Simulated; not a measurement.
# Te2Mo monolayer (1T): modes against uniaxial strain along a, the zigzag direction, with the width clamped

Aim: how do the optical modes of Te2Mo monolayer (1T) shift and split under this strain?

Program: an electronic-structure code. Level of theory: DFT PBEsol, scalar-relativistic, plane waves, PAW; PAW set soft_1. Results are calculated unless marked as measured.

## (1) The starting structure

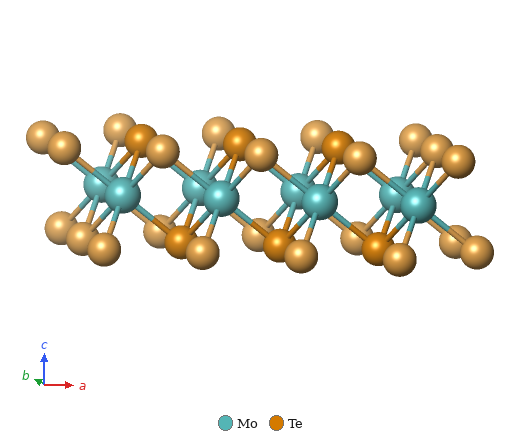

Start, viewed slightly off an axis; molybdenum teal, tellurium orange. 3×1×1 cells are drawn. Some periodic images of atoms are drawn too.

The cell holds 3 atoms: 1 Mo and 2 Te. Its edges and angles: a = 3.530 Å, b = 3.530 Å, c = 30.424 Å, α = 90.0°, β = 90.0°, γ = 120.0°. Vacuum lies along c. The height across the vacuum is the one that the program set for its solve, not the one typed.

## (2) A rough relaxation first

A rough relaxation comes first, because large forces or stress need no tight tolerances yet. The program lengthens the typed cell of 20.0 Å along the normal to 30.4 Å, as its cut-off of the electrostatics needs, and moves no atom.

The input, input.yaml:

```yaml
crystal:
  lattice:
    - [3.53, 0.0, 0.0]
    - [-1.765, 3.05707, 0.0]
    - [0.0, 0.0, 20.0]
  atoms:
    - { symbol: Mo, position: [0.0, 0.0, 0.5] }
    - { symbol: Te, position: [0.333333, 0.666667, 0.5828] }
    - { symbol: Te, position: [0.666667, 0.333333, 0.4172] }
  periodic: [true, true, false]
kpoints:
  mp_grid: { grid: [6, 6, 1] }
hamiltonian:
  xc: pbesol
  pseudopotentials: { kind: paw, paw: { folder: soft_1 }, xc_functional: pbe }
scf:
  occupations: { method: gaussian, width: 0.1 }
output:
  forces: true
  stress: true
  eigenvalues: true
relax:
  adjacent_minimum: "off"
  f_tol: 0.05
  max_steps: 80
  cell: { stress_2d_tol: 0.02 }
```

Launch:

```bash
> dft run input.yaml --threads 4 --pin off --max-ram 16384MiB --backend cpu --events-out ev --progress --plain --runs-dir out
```

Numbers of over 12 decimals in the logs are rounded to 6 here.

Output:

```text
[...]
F+E_penalty+E_count = -18700.99701116 eV   max|allowed force component| = 3.859e-3 eV/Å   (the final SCF, on the basis selected at the relaxed cell)
  cell:  # Å, volume = 308.9168 Å³
    - [3.424107, 0, 0]
    - [-1.712053, 2.965363, 0]
    - [0, 0, 30.424]
  atoms:
    - { symbol: Mo, position: [0, 0, 0.328688] }
    - { symbol: Te, position: [0.333333, 0.666667, 0.390122] }
    - { symbol: Te, position: [0.666667, 0.333333, 0.267254] }
[key lines of the parts left out:]
SCF converged after 7 iterations
Free energy (F): -18700.997011 eV
Fermi energy:    -4.132382 eV
P = ½ c Tr σ = 0.0050 N/m
```

The job ended after 8.9 s (4 threads of Arm Neoverse V1, shared host; peak memory 0.68 GiB; 32 s of CPU time).

The steps of the relaxation:

| step | energy less that of the first step (eV) | largest force component (eV/Å) | volume (Å³) |
| --- | --- | --- | --- |
| 1 | 0.0000 | 2.1425 | 328.32 |
| 2 | -0.3187 | 0.4214 | 330.12 |
| 3 | -0.3957 | 0.1767 | 312.07 |
| 4 | -0.3998 | 0.0372 | 309.30 |
| 5 | -0.4000 | 0.0041 | 308.92 |
| 6* | -0.3990 | 0.0039 | 308.92 |

Relaxation steps marked * repeat the geometry before them on a plane-wave basis chosen anew for their cell, so energy and pressure can jump there.

The run keeps the 12 symmetry operations that it works with, so distortions that break them were not tested.

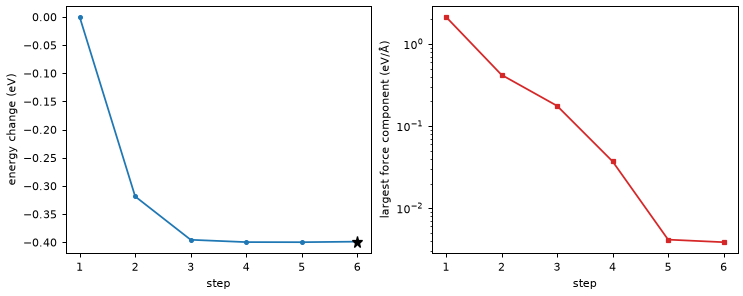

Energy and largest force along the relaxation. Stars mark steps on a basis chosen anew.

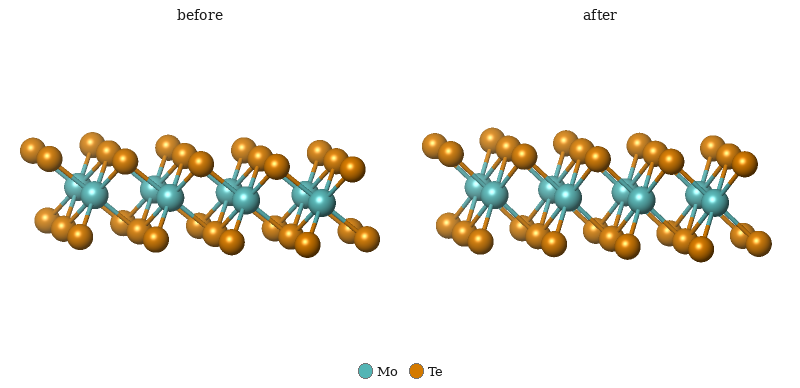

Before and after, at one scale.

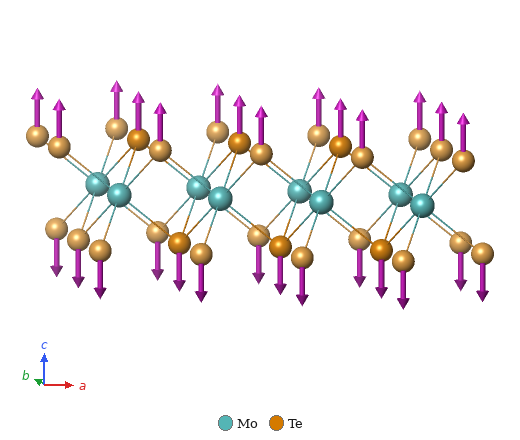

Displacements in the relaxation, exaggerated, measured against the changing cell; the longest in the cell stands for 0.21 Å. 3×1×1 cells are drawn. Some periodic images of atoms are drawn too.

| cell as run | before | after | change |
| --- | --- | --- | --- |
| a (Å) | 3.530 | 3.424 | -3.0 % |
| b (Å) | 3.530 | 3.424 | -3.0 % |

The atoms that moved most (Å, along periodic axes as changes of fractional coordinates times the final cell, across vacuum about the mean position):

| atom | dx | dy | dz | length |
| --- | --- | --- | --- | --- |
| Te3 | 0.000 | 0.000 | -0.213 | 0.213 |
| Te2 | 0.000 | 0.000 | 0.213 | 0.213 |

Final coordinates:

```cif
data_structure
_symmetry_space_group_name_H-M 'P 1'
_symmetry_Int_Tables_number 1
_cell_length_a 3.4241
_cell_length_b 3.4241
_cell_length_c 30.4240
_cell_angle_alpha 90.000
_cell_angle_beta 90.000
_cell_angle_gamma 120.000
_cell_volume 308.92
loop_
_atom_site_label
_atom_site_type_symbol
_atom_site_fract_x
_atom_site_fract_y
_atom_site_fract_z
_atom_site_occupancy
Mo1 Mo 0.00000 0.00000 0.32869 1
Te2 Te 0.33333 0.66667 0.39012 1
Te3 Te 0.66667 0.33333 0.26725 1
```

Numbers from this step:

```
gap on the k-mesh : 0 eV
area per atom     : 3.385 Å²
```

The relaxation ends with a largest force component of 0.0039 eV/Å.

## (3) Relaxation

Harmonic phonons are second derivatives at a point where the forces vanish, and they are wanted at zero stress, so atoms and cell are relaxed first.

The input, input.yaml:

```yaml
crystal:
  lattice:
    - [3.4241066906, 0.0, 0.0]
    - [-1.7120533453, 2.9653633793, 0.0]
    - [0.0, 0.0, 30.424]
  atoms:
    - { symbol: Mo, position: [0.0, 0.0, 0.328687878] }
    - { symbol: Te, position: [0.3333333333, 0.6666666667, 0.3901220697] }
    - { symbol: Te, position: [0.6666666667, 0.3333333333, 0.2672536863] }
  periodic: [true, true, false]
kpoints:
  mp_grid: { grid: [15, 15, 1] }
hamiltonian:
  xc: pbesol
  pseudopotentials: { kind: paw, paw: { folder: soft_1 }, xc_functional: pbe }
scf:
  occupations: { method: gaussian, width: 0.1 }
output:
  forces: true
  stress: true
  eigenvalues: true
  write_density: true
  write_potential: true
  elf: true
  volumetric_format: npy
relax:
  adjacent_minimum: "off"
  f_tol: 0.005
  max_steps: 80
  cell: { stress_2d_tol: 0.02 }
```

Output:

```text
[...]
Crystal: 3 atoms, lattice volume = 308.917 Å³
Basis set: ecut = 420 eV, 6017 PW (Γ), exchange–correlation on 48×48×432 points (8 copies of the dense FFT grid, shifted against one another)
Bands: 28, of which v1, the nominal top of the filled ones, is band 23 counted from 1 (22 counted from 0)
Symmetry: 12 space group operations
[...]
k-points: 27 of 225
[...]
SCF iter   1: F=—  HF=-18701.709635 eV  |F-HF|=—  |Δ(HF+E_count)|=         —  Δρ=2.37e-2  dr2=2.39e0  ethr=3.10e-3  ⟨swp⟩=17.0  Hψ=6077  notcnv=0
[...]
SCF iter  10: F=-18700.984098 eV  HF=-18700.984098 eV  |F-HF|=1.06e-9  |Δ(HF+E_count)|=   1.17e-9  Δρ=1.27e-7  dr2=3.29e-11  ethr=3.92e-12  ⟨swp⟩=10.0  Hψ=5802  notcnv=0
SCF 1 converged in 10 iterations: F = -18700.984098 eV  dr2 = 3.29e-11
[...]
relax step   1: F+E_penalty+E_count = -18700.98409794 eV  Δ(F+E_penalty+E_count) = +0.000e0 eV  max|allowed force component| = 2.038e-2 eV/Å  Δτ_max = 0.0000 Å  P = +0.109 N/m  Ω = 308.917 Å³  fix = [c, alpha, beta]  reactions: c +0.000 N/m  (10 SCF iters, dr2 threshold 1.00e-7 eV, accepted)
Crystal: 3 atoms, lattice volume = 310.116 Å³
Basis set: ecut = 420 eV, 6041 PW (Γ), exchange–correlation on 48×48×432 points (8 copies of the dense FFT grid, shifted against one another)
[...]
SCF iter   5: F=-18700.984014 eV  HF=-18700.984014 eV  |F-HF|=1.82e-8  |Δ(HF+E_count)|=   2.26e-7  Δρ=3.24e-6  dr2=1.94e-8  ethr=5.65e-11  ⟨swp⟩=19.4  Hψ=9045  notcnv=0
SCF 2 converged in 5 iterations: F = -18700.984014 eV  dr2 = 1.94e-8
relax step   2: F+E_penalty+E_count = -18700.98401404 eV  Δ(F+E_penalty+E_count) = +8.390e-5 eV  max|allowed force component| = 5.042e-2 eV/Å  Δτ_max = 0.0086 Å  P = +0.086 N/m  Ω = 310.116 Å³  energy of the carried Pulay correction = -6.277e-5 eV  fix = [c, alpha, beta]  (5 SCF iters, dr2 threshold 2.60e-8 eV, rejected (line search))
Crystal: 3 atoms, lattice volume = 309.578 Å³
[...]
SCF iter   8: F=-18700.984238 eV  HF=-18700.984238 eV  |F-HF|=7.28e-12  |Δ(HF+E_count)|=  5.64e-10  Δρ=1.18e-8  dr2=2.79e-13  ethr=1.00e-12  ⟨swp⟩=14.3  Hψ=5666  notcnv=0
SCF 3 converged in 8 iterations: F = -18700.984238 eV  dr2 = 2.79e-13
relax step   3: F+E_penalty+E_count = -18700.98423762 eV  Δ(F+E_penalty+E_count) = -1.397e-4 eV  max|allowed force component| = 1.862e-4 eV/Å  Δτ_max = 0.0033 Å  P = +0.050 N/m  Ω = 309.578 Å³  energy of the carried Pulay correction = -3.468e-5 eV  fix = [c, alpha, beta]  reactions: c +0.000 N/m  (8 SCF iters, accepted)
[...]
relax step   4: F+E_penalty+E_count = -18700.98423815 eV  Δ(F+E_penalty+E_count) = -5.325e-7 eV  max|allowed force component| = 1.058e-3 eV/Å  Δτ_max = 0.0008 Å  P = +0.006 N/m  Ω = 309.868 Å³  energy of the carried Pulay correction = -4.984e-5 eV  fix = [c, alpha, beta]  reactions: c +0.000 N/m  (5 SCF iters, dr2 threshold 3.37e-9 eV, accepted)
[...]
SCF iter   1: F=—  HF=-18700.984034 eV  |F-HF|=—  |Δ(HF+E_count)|=         —  Δρ=1.69e-5  dr2=2.36e-8  ethr=1.43e-7  ⟨swp⟩=6.9  Hψ=9163  notcnv=0
eigensolver tolerance schedule: the retry pair's looser diagonalisation over-reported the residual by 2791.42 of it (diagonalisation noise at 0.15 of the residual, at the tolerance the schedule requests for it); recorded, not acted on — ethr = c·dr2/N_el stays at c = 1.0e-1
[...]
SCF iter   2: F=—  HF=-18700.984287 eV  |F-HF|=—  |Δ(HF+E_count)|=   2.53e-4  Δρ=2.04e-6  dr2=2.75e-8  ethr=5.13e-11  ⟨swp⟩=5.6  Hψ=2579  notcnv=0
[...]
SCF iter   7: F=-18700.984287 eV  HF=-18700.984287 eV  |F-HF|=1.31e-9  |Δ(HF+E_count)|=   1.69e-9  Δρ=6.57e-9  dr2=7.60e-14  ethr=1.00e-12  ⟨swp⟩=16.7  Hψ=5674  notcnv=0
SCF 5 converged in 7 iterations: F = -18700.984287 eV  dr2 = 7.60e-14
relax step   5: F+E_penalty+E_count = -18700.98428718 eV  Δ(F+E_penalty+E_count) = -4.903e-5 eV  max|allowed force component| = 1.045e-3 eV/Å  Δτ_max = 0.0000 Å  P = +0.006 N/m  Ω = 309.868 Å³  fix = [c, alpha, beta]  reactions: c +0.000 N/m  stress off target by 5.66e-3 N/m on what of the cell is left free  SCF on the basis re-selected at this cell (its energy is not comparable with the rows above)  (7 SCF iters)
basis re-selected at this cell: Δ(F+E_penalty+E_count) = -4.903e-5 eV, ΔP = -0.000 N/m vs the last step (what re-selecting the basis moved, of the pressure what is left beyond the Pulay correction that the steps carried, after the strain that the cell walked since its last selection, with what the two solves' SCF thresholds leave and, on support functions, any second-order correction that the steps lacked; it is no m [...]
SCF converged after 7 iterations
Free energy (F): -18700.984287 eV
[...]
Internal energy: -18700.980896 eV  (E = F + TS)
E sigma→0 (E₀):  -18700.982592 eV
Entropy (-TS):   -0.003391 eV (-1.130 meV/atom)
Fermi energy:    -4.247197 eV
[...]
--- Forces (eV/Å), atoms counted from 1 ---
  atom   1  Mo     0.00000000    -0.00000000     0.00000000
  atom   2  Te     0.00000000     0.00000000     0.00104507
  atom   3  Te    -0.00000000    -0.00000000    -0.00104507
  max |Σ_I F_I| component: 7.89e-31 eV/Å
--- 2D stress c σ (N/m, compression-positive) ---
        0.005659      -0.000000      -0.000000
        0.000000       0.005659       0.000000
       -0.000000       0.000000       0.000000
  P = ½ c Tr σ = 0.0057 N/m
--- Band table (eV; the first three rows and the last of 27) ---
  k-point 0: bands = [... 19 lower, -6.6409, -5.7458, -4.9757, -4.9757, -2.5240, -2.5240, -0.6735, -0.4333, ... 1 higher]
  k-point 1: bands = [... 19 lower, -6.4994, -5.7446, -5.0905, -5.0584, -2.8515, -2.5107, -0.9077 (-0.9078°), -0.5770, ... 1 higher]
  k-point 2: bands = [... 19 lower, -6.4126, -5.8570, -5.3927, -5.2340, -3.4041, -2.5355, -1.7821, -0.7865, ... 1 higher]
  k-point 26: bands = [... 19 lower, -8.1547, -7.3842, -7.3842, -4.1298, -4.1298, -3.5063, -1.7154, -1.7154, ... 1 higher]
  ° read free of the cell's end (the report's vacuum.weakly_bound_levels)
--- Relaxed structure (4 steps of the walk, 3 accepted, 1 SCFs on fresh bases) ---
[...]
cell:  # Å, volume = 309.8682 Å³
    - [3.429375, 0.0, 0]
    - [-1.714688, 2.969926, 0]
    - [0, 0, 30.424]
  atoms:
    - { symbol: Mo, position: [0, 0, 0.328687878] }
    - { symbol: Te, position: [0.333333, 0.666667, 0.389988] }
    - { symbol: Te, position: [0.666667, 0.333333, 0.267388] }
```

Run time: 25 s. Hardware: 4 threads; peak memory 0.79 GiB; 96 s of CPU time.

Relaxation path:

| step | energy less that of the first step (eV) | largest force component (eV/Å) | volume (Å³) |
| --- | --- | --- | --- |
| 1 | 0.0000 | 0.0204 | 308.92 |
| 2 | 0.0001 | 0.0504 | 310.12 |
| 3 | -0.0001 | 0.0002 | 309.58 |
| 4 | -0.0001 | 0.0011 | 309.87 |
| 5* | -0.0002 | 0.0010 | 309.87 |

Relaxation steps marked * repeat the geometry before them on a plane-wave basis chosen anew for their cell, so energy and pressure can jump there. Relaxation step 2 was tried and not accepted.

Forces are held to the 12 operations that the run works with; a distortion that breaks them can't arise in this run.

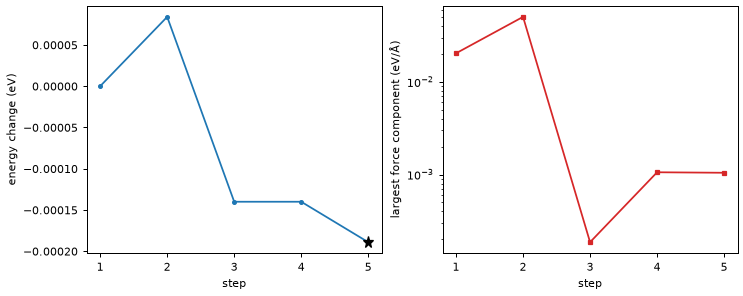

Energy and largest force along the relaxation. Stars mark steps on a basis chosen anew.

| cell as run | before | after | change |
| --- | --- | --- | --- |
| a (Å) | 3.424 | 3.429 | +0.2 % |
| b (Å) | 3.424 | 3.429 | +0.2 % |

Final coordinates:

```xyz
3
Lattice="3.4294 0.0000 0.0000 -1.7147 2.9699 0.0000 0.0000 0.0000 30.4240" Properties=species:S:1:pos:R:3
Mo    0.0000    0.0000   10.0000
Te    0.0000    1.9800   11.8650
Te    1.7147    0.9900    8.1350
```

This step gave:

- area per atom: 3.395 Å²

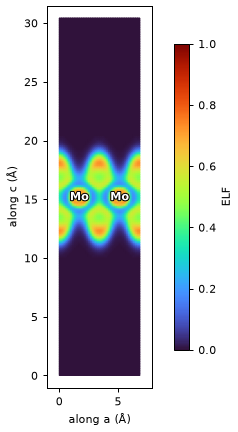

ELF in the ac plane at fractional y = 0.000, with atoms of Mo within 0.2 Å of it. It is the smooth field of the valence electrons, not physical close to the nuclei. The map starts off the cell's origin, so that atoms lie inside it.

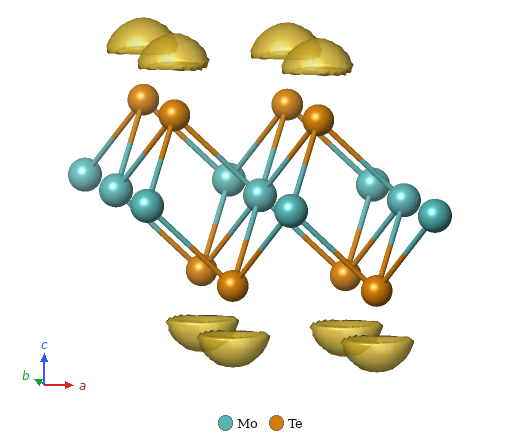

Surface of ELF = 0.78. 2×2×1 cells are drawn.

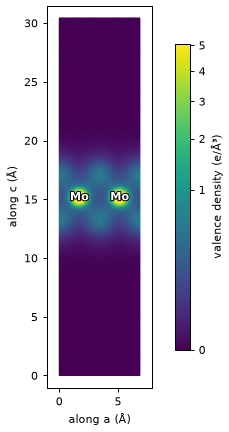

Valence density in the ac plane at fractional y = 0.000, with atoms of Mo within 0.2 Å of it. It is the smooth field of the valence electrons, not physical close to the nuclei. The map starts off the cell's origin, so that atoms lie inside it. The colour scale is stretched toward low values.

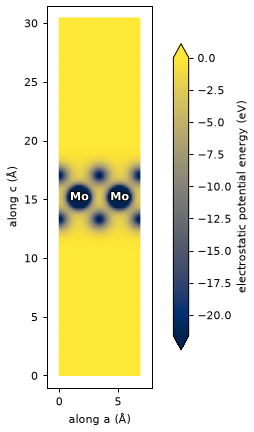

Electrostatic potential energy in the ac plane at fractional y = 0.000, with atoms of Mo within 0.2 Å of it. With pseudopotentials it is smooth inside the atoms' cores, unlike the true potential. The map starts off the cell's origin, so that atoms lie inside it.

## (4) Tight relaxation

Phonons need small forces and stress, so the relaxation is finished with tight tolerances on 15×15×1 k points.

input.yaml, the sections that differ from step 3:

```yaml
crystal:
  lattice:
    - [3.4293753089, 0.0, 0.0]
    - [-1.7146876544, 2.9699261366, 0.0]
    - [0.0, 0.0, 30.424]
  atoms:
    - { symbol: Mo, position: [0.0, 0.0, 0.328687878] }
    - { symbol: Te, position: [0.3333333333, 0.6666666667, 0.3899877221] }
    - { symbol: Te, position: [0.6666666667, 0.3333333333, 0.2673880339] }
  periodic: [true, true, false]
scf:
  occupations: { method: methfessel_paxton, width: 0.2 }
relax:
  adjacent_minimum: "off"
  f_tol: 0.001
  max_steps: 60
  cell: { stress_2d_tol: 0.002 }
# kpoints, hamiltonian, output: as in step 3
```

Output:

```text
[...]
Crystal: 3 atoms, lattice volume = 309.868 Å³
Basis set: ecut = 420 eV, 6041 PW (Γ), exchange–correlation on 48×48×432 points (8 copies of the dense FFT grid, shifted against one another)
Bands: 28, of which v1, the nominal top of the filled ones, is band 23 counted from 1 (22 counted from 0)
Symmetry: 12 space group operations
[...]
k-points: 27 of 225
[...]
° read free of the cell's end (the report's vacuum.weakly_bound_levels)
--- Relaxed structure (3 steps of the walk, 2 accepted, 1 SCFs on fresh bases) ---
[...]
cell:  # Å, volume = 309.9093 Å³
    - [3.429603, -2.8869478434591975e-11, 0]
    - [-1.714801, 2.970123, 0]
    - [0, 0, 30.424]
  atoms:
    - { symbol: Mo, position: [0, 0, 0.328687878] }
    - { symbol: Te, position: [0.333333, 0.666667, 0.389979] }
    - { symbol: Te, position: [0.666667, 0.333333, 0.267397] }
[key lines of the parts left out:]
SCF converged after 7 iterations
Free energy (F): -18700.980546 eV
Fermi energy:    -4.249288 eV
P = ½ c Tr σ = 0.0007 N/m
```

Wall time 23 s (4 threads); peak memory 0.79 GiB; 89 s of CPU time.

Little changed from the start: no atom moved by 0.005 Å and no cell edge by 0.1 %.

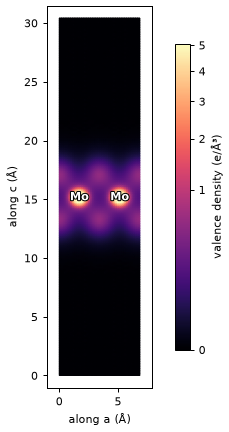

Valence density in the ac plane at fractional y = 0.000, with atoms of Mo within 0.2 Å of it. It is the smooth field of the valence electrons, not physical close to the nuclei. The map starts off the cell's origin, so that atoms lie inside it. The colour scale is stretched toward low values.

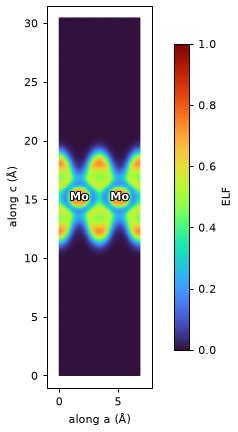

ELF in the ac plane at fractional y = 0.000, with atoms of Mo within 0.2 Å of it. It is the smooth field of the valence electrons, not physical close to the nuclei. The map starts off the cell's origin, so that atoms lie inside it.

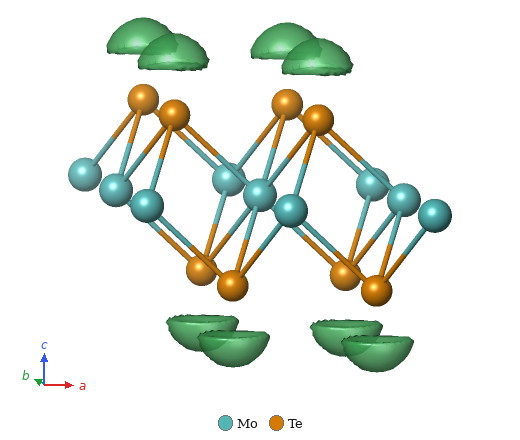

Surface of ELF = 0.78. 2×2×1 cells are drawn.

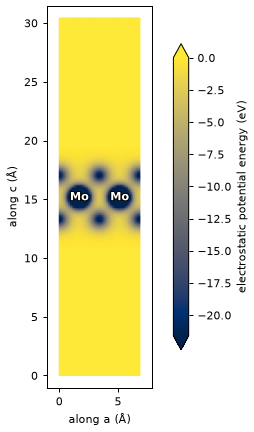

Electrostatic potential energy in the ac plane at fractional y = 0.000, with atoms of Mo within 0.2 Å of it. With pseudopotentials it is smooth inside the atoms' cores, unlike the true potential. The map starts off the cell's origin, so that atoms lie inside it.

The largest force component left is 0.050 meV/Å, within the tolerances set.

(Part 1 of 2 ends here.)

[Logs are printed without paths, hosts, clocks, repeated set-up lines and the standing remarks that a program may print on its own settings, such as how far it seeks lower states.]

[Hosts, paths, dates, database ids (printed as entryN), source tags and the programs' standing remarks are cut or masked in the printed files.]
